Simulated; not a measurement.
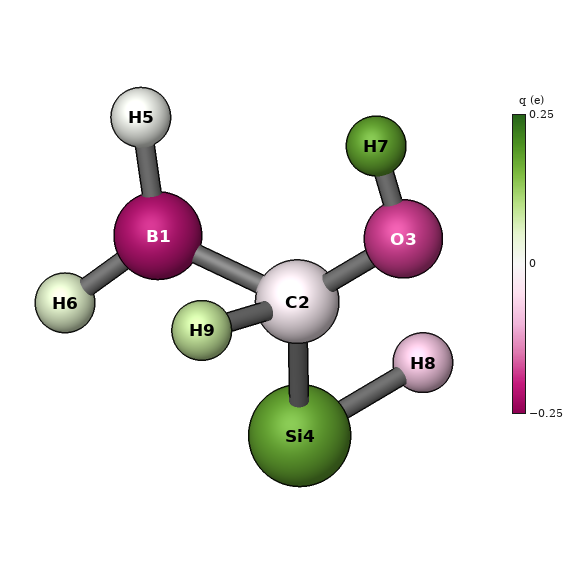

Atoms are coloured by their Mulliken charges. Computed geometry: PBE-D4/def2-SVP optimisation. No frequency run is at hand to confirm it as a minimum. Properties computed with RKS PBE-D4/def2-SVP.

**Which atom carries the highest charge (most positive or least negative)?**

Si4, H7 (0.18 e).

**And the lowest?**

B1 (−0.21 e).

List the Mulliken charges.

```csv
atom,value (e)
B1,−0.21
C2,−0.02
O3,−0.18
Si4,0.18
H5,0.01
H6,0.05
H7,0.18
H8,−0.08
H9,0.08
```

Mulliken values depend strongly on the basis set and can even reverse the polarity of a bond.

A run of the calculation behind this (9 atoms in its input) took 23 s of wall time on 2 threads of AMD EPYC 7R43. The host was shared, so the time is rough. The program was a development build.
